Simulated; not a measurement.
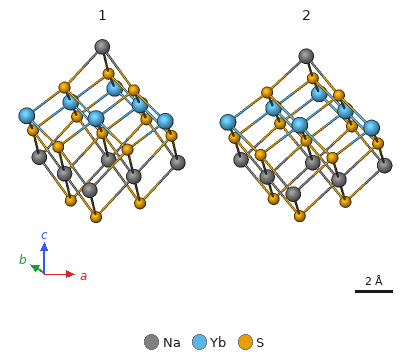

Two geometries of crystalline NaYbS2 (a generated structure, set up in R-3m) (coarse preliminary run), drawn at one scale. One is the start of a relaxation, the other its converged end. Style: ball-and-stick. Shown: the atoms within 5.0 Å of the atom that moves most (axes of the conventional cell (3 times the calculation's cell)), slightly off an axis. Lengths and directions refer to the drawn axes.

Theory: DFT PBE+U, scalar-relativistic, plane waves, PAW. Settings: plane-wave cutoff 420 eV; k-point mesh 6 × 6 × 6; occupations gaussian; smearing width 0.1 eV; U Yb 4.0 eV; collinear spin; cell and atoms relaxed; force threshold 0.05 eV/Å; at most 80 steps.

### Which of the two is the end point?

Structure 2 is the relaxed one. The largest moves relative to the cell, 0.15 Å, are those of S atoms. Yb and Na stay in place. Cell: a = b 3.842 → 3.983 Å (+3.7 %), c 20.922 → 19.864 Å (−5.1 %). Volume +2.0 %. Among the contacts that change: S–Yb 2.620 → 2.730 Å, Na–S 3.050 → 2.945 Å. Among the angles between lasting bonds that change: S–Na–S 78.1° → 85.1°, S–Na–S 101.9° → 94.9°, Na–S–Na 78.1° → 85.1°. The space group stays R-3m (No. 166). The energy falls by 72.2 meV per atom in 3 accepted moves (4 points after the start). The largest force component goes from 1.4 to 0.029 eV/Å. The pressure goes from 4.83 to −0.27 GPa. The SCF was repeated once at an unchanged geometry on a basis and grid sized afresh for the cell, which shifted the energy by less than 0.05 meV per atom at most.

Cost: the PBE+U cell relaxation behind this (4 atoms in its input) took 11 s of wall time on 8 threads of AMD EPYC 7R43 (Zen 3), with a peak memory of 0.72 GiB. The command was `dft run input.yaml --threads 8 --pin off --max-ram 14336MiB --backend cpu --events-out ev --progress --plain --runs-dir out`. The host was shared, so the time is rough. The program was a development build.
